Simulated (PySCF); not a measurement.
C3H9FOSi

```xyz
15

C    -1.1809   -1.5219    0.1392
C    -0.3654   -0.2730   -0.1847
C    -1.1330    0.9862    0.2206
F    -0.6091    2.0898   -0.4047
O     0.8516   -0.3494    0.4926
Si    2.2080    0.5256    0.3104
H    -1.4210   -1.5412    1.1993
H    -2.1002   -1.5418   -0.4393
H    -0.5931   -2.4044   -0.0976
H    -0.1792   -0.2192   -1.2674
H    -1.0467    1.1564    1.2975
H    -2.1830    0.9218   -0.0784
H     2.0276    1.9320    0.6685
H     3.0416   -0.2018    1.2553
H     2.6785    0.4490   -1.0756
```

Geometry: GFN2-xTB, NEB image 0 of 0 to 8.

All numbers below come from PySCF, PBE0/pcSseg-1, SCF density, gas phase, non-relativistic.

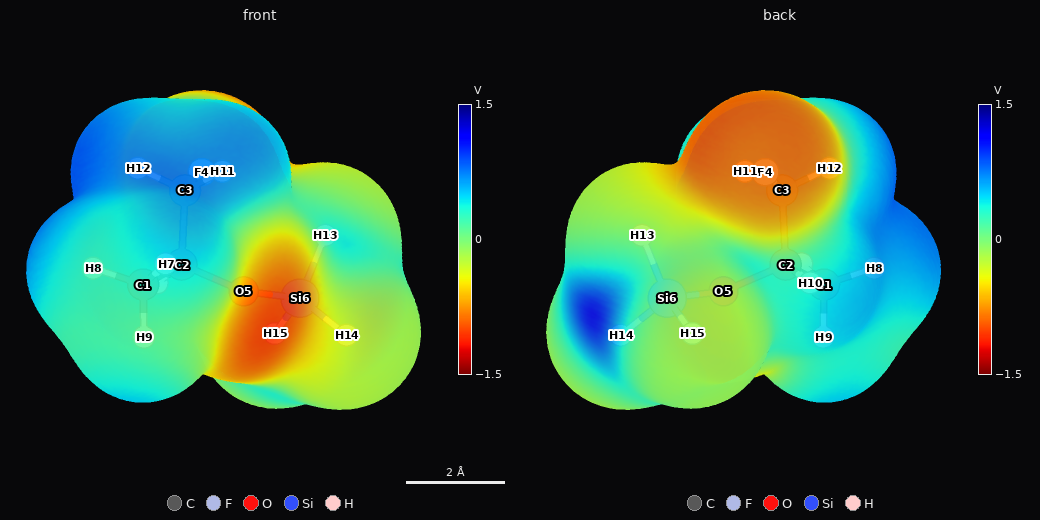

Figure 1. The electrostatic potential painted on the density surface at 0.001 e/bohr³, seen from the front and from behind; red is negative and blue positive.

Where is the surface potential most negative and most positive?

The most negative region (about −1.0 V) lies over O5, the most positive (about +1.0 V) over Si6. O5 is a likely acceptor of a hydrogen bond.

What dipole moment does the calculation give?

Its dipole moment is 1.53 D.

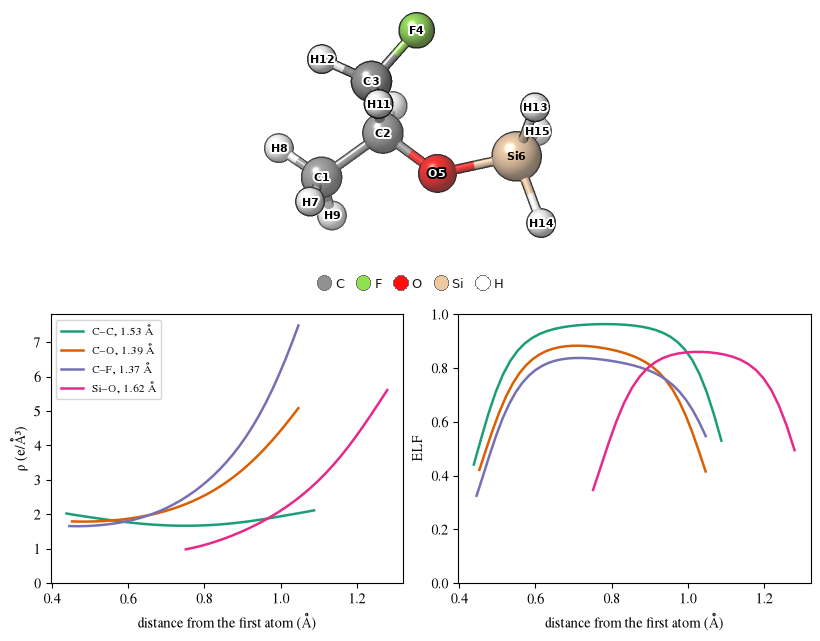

Figure 2. Electron density and electron localisation function along straight lines between neighbouring atoms. The curves leave out the atomic cores. The structure is drawn too.

What kind of bonding do the profiles show?

C–C (1.53 Å): the density is about 1.7 e/Å³ at the midpoint; the ELF peaks at about 0.95 between the atoms: a covalent bond.
C–O (1.39 Å): ρ is about 2.1 e/Å³ halfway, with its minimum of 1.8 e/Å³ about 0.5 Å from C; the ELF peaks at about 0.90 between the atoms (a shared but strongly polarised pair).
C–F (1.37 Å): ρ is about 2.1 e/Å³ halfway, with its minimum of 1.7 e/Å³ about 0.5 Å from C; the ELF peaks at about 0.85 between the atoms (a shared but strongly polarised pair).
Si–O (1.62 Å): ρ at the midpoint is about 1.1 e/Å³; the ELF peaks at about 0.85 between the atoms; a polar covalent bond.

Cost: the PBE0/pcSseg-1 NMR shielding run behind this (15 atoms in its input) needed 19 s of wall time on one thread of AMD EPYC 7B13, with a peak memory of 0.73 GiB. The host was shared with other jobs, which can slow a run.
